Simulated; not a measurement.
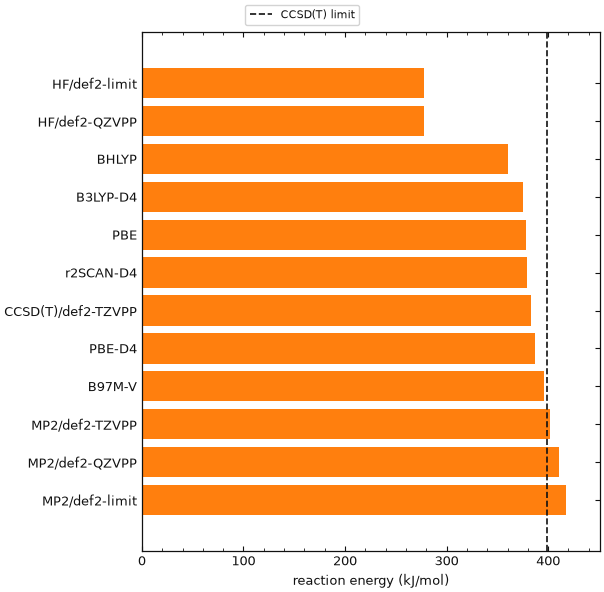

Electronic reaction energy of CH₅ClSSi (C[SiH](S)Cl) → HS ([SH]) [doublet] + CH₄ClSi (C[SiH]Cl) [doublet] (SMILES in brackets) at several levels (functionals in def2-TZVPP unless a basis is named), isolated molecules at PBE0-D4 triple-zeta geometries, minima by their frequencies, no zero-point or thermal terms. The line is frozen-core CCSD(T) at the basis limit (MP2 extrapolated from triple and quadruple zeta, plus CCSD(T) less MP2 in a smaller set). No dispersion term is added to BHLYP and PBE. The distance of CCSD(T)/def2-TZVPP, MP2/def2-TZVPP and MP2/def2-QZVPP to the limit includes basis error. The limit lies 16.0 kJ/mol from CCSD(T)/def2-TZVPP, so the line itself is uncertain by a part of that.

Question: What do zero-point energy and temperature add?

Answer: Zero-point change −13.3 kJ/mol; at 298.15 K and 1 bar the CCSD(T) limit plus thermal terms gives an enthalpy of reaction of 389.4 and a free energy of 342.1 kJ/mol (harmonic PBE0-D4 modes, ideal gas).

Question: Give the values.

Answer:
```csv
level,kJ/mol,less CCSD(T) limit
HF/def2-limit,277.3,−121.7
HF/def2-QZVPP,277.4,−121.6
BHLYP,360.4,−38.7
B3LYP-D4,374.9,−24.1
PBE,378.1,−21.0
r2SCAN-D4,379.0,−20.0
CCSD(T)/def2-TZVPP,383.1,−16.0
PBE-D4,386.8,−12.2
B97M-V,395.4,−3.6
MP2/def2-TZVPP,401.7,2.6
MP2/def2-QZVPP,410.5,11.5
MP2/def2-limit,417.6,18.6
CCSD(T) limit,399.0,0.0
```
